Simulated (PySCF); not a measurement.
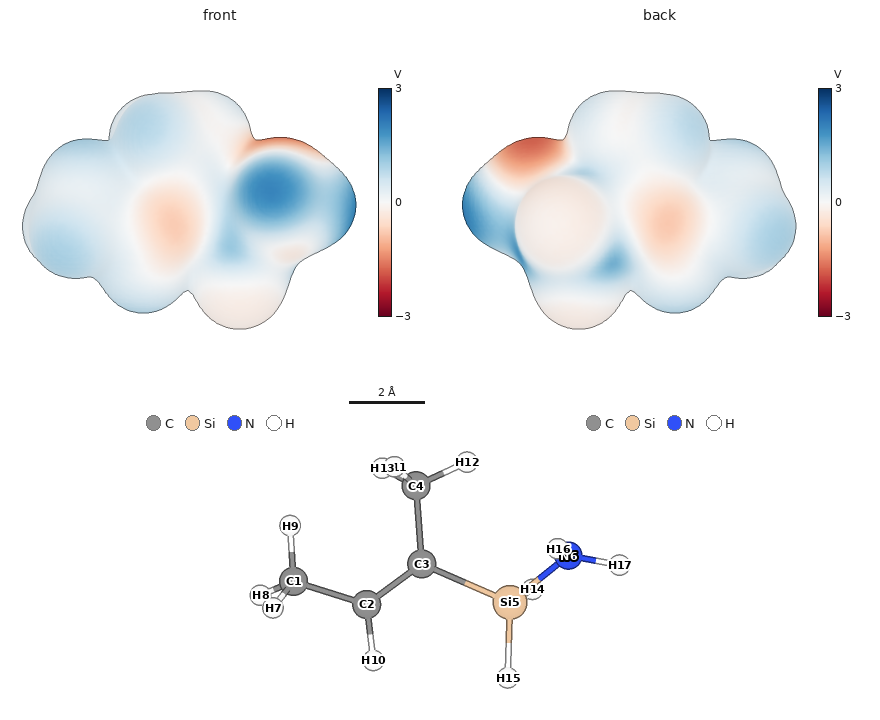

*C4H11NSi. The molecular electrostatic potential painted on the density surface at 0.004 e/bohr³, seen from the front and from behind; red is negative and blue positive. The bare structure is drawn below in the same view.*

Geometry: GFN2-xTB.

All numbers below come from PBE0/pcSseg-1, SCF density, gas phase, non-relativistic (PySCF).

```xyz
17

C     2.5219    0.3691    0.3904
C     1.1252    0.8113    0.0904
C     0.0779    0.0322   -0.1695
C     0.1924   -1.4690   -0.1911
Si   -1.6077    0.7717   -0.5766
N    -2.7539   -0.1447    0.3347
H     2.8877    0.8655    1.2892
H     3.1831    0.6505   -0.4306
H     2.5874   -0.7056    0.5310
H     0.9937    1.8866    0.0823
H     0.5804   -1.8463    0.7553
H    -0.7791   -1.9226   -0.3653
H     0.8671   -1.7906   -0.9845
H    -1.9930    0.5417   -1.9728
H    -1.5759    2.2174   -0.2984
H    -2.5805   -0.2917    1.3167
H    -3.7337    0.0365    0.1889
```

Question: Describe the electrostatic potential map.

Answer: The most negative region (about −1.7 V, or −39 kcal/mol for a unit charge) lies over N6, the most positive (about +2.0 V, or +46 kcal/mol for a unit charge) over H16 and H17. N6 is a likely acceptor of a hydrogen bond.

Question: What dipole moment does the calculation give?

Answer: Its dipole moment is 1.06 D.

Timing: the PBE0/pcSseg-1 NMR shielding run behind this (17 atoms in its input) took 79 s on one thread of Intel Xeon at 2.5 GHz, with a peak memory of 0.74 GiB. The host was shared, so the time is rough.
